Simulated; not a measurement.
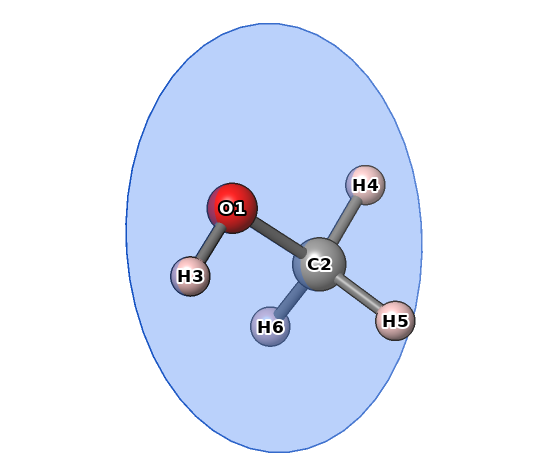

A disc through the centre of mass is drawn in. Depth is shown by fading: the farther an atom, the more it takes the colour of the background. The computed structure is the end point of a PBE0-D4/def2-TZVP optimisation.

Question: Is the plane of the disc a mirror plane of the structure?

Answer: Yes. The reflection leaves O1, C2, H3, H4 in place and moves H5 ↔ H6. The point group is Cs.

Cost: a run of the PBE0-D4/def2-TZVP relaxation behind this (6 atoms in its input) needed 1.9 s of wall time on 8 threads of Arm Neoverse V2. The host was shared with other jobs. The program was a development build.
